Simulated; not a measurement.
SbH2Cl (SMILES [Cl][SbH2]): methods side by side

SbH2Cl: 4 atoms, total charge 0, spin state singlet. As SMILES, `[Cl][SbH2]`. The shape is that of a PBE0-D4/def2-TZVP optimisation.

```xyz
4

Cl   -1.7845    0.2887   -0.6315
Sb    0.5021   -0.2753   -0.5776
H     0.3797   -1.1837    0.8689
H     0.9583    1.1100    0.3199
```

Quantity: the energy change with the Sb2–H3 bond stretched from 1.712 to 3.425 Å, in eV. The values are calculated.

```tsv
level	kind	program	value (eV)	less FCI/STO-3G	CPU time (all runs)
revPBE/STO-3G (restricted)	GGA	unnamed code	4.78	+1.24	3.3 s
B3LYP/STO-3G (restricted)	global hybrid	unnamed code	5.39	+1.85	3.5 s
wB97M-V/STO-3G (restricted)	range-separated hybrid	unnamed code	6.23	+2.69	38 s
B2PLYP/STO-3G (restricted)	double hybrid	unnamed code	5.20	+1.66	6.1 s
BCCD(T)/STO-3G (restricted)	coupled cluster or CI	unnamed code	3.52	-0.02	0.96 s
CCSD(T)/STO-3G (restricted)	coupled cluster or CI	unnamed code	3.52	-0.02	1.8 s
CCSDT(Q)/STO-3G (restricted)	coupled cluster or CI	unnamed code	3.54	0.00	1.3 s
FCI/STO-3G	exact in the basis	unnamed code	3.54	0.00	2.3 s
```

FCI/STO-3G is exact within its basis and frozen core, so for wave-function methods in that basis the difference is their error; functionals converge differently with the basis, so for them it is only a difference. All-electron rows without a relativistic Hamiltonian named are non-relativistic. The first shape isn't each level's own minimum. The values span 3.52 to 6.23 eV. All rows use very small basis sets, so even the best lies far from the true value. In the correlated wave-function rows the outer d shell of Sb is correlated, in sets not made for it. Times are those of the runs behind each value, whatever else they computed, on shared processors: orders of magnitude only.

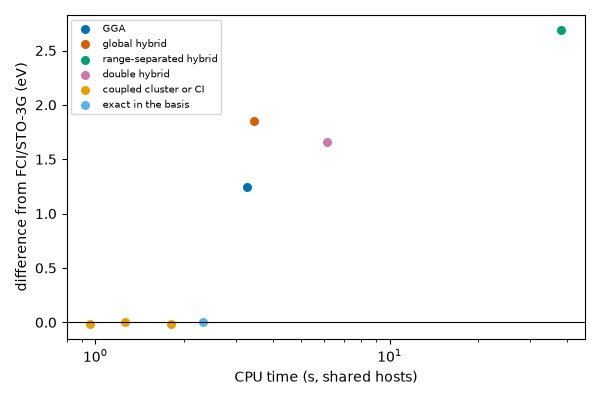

Difference from FCI/STO-3G against processor time, one point a level.

Hardware for the timed runs behind this: one thread of Arm Neoverse V2. The hosts were shared, and the program was a development build.
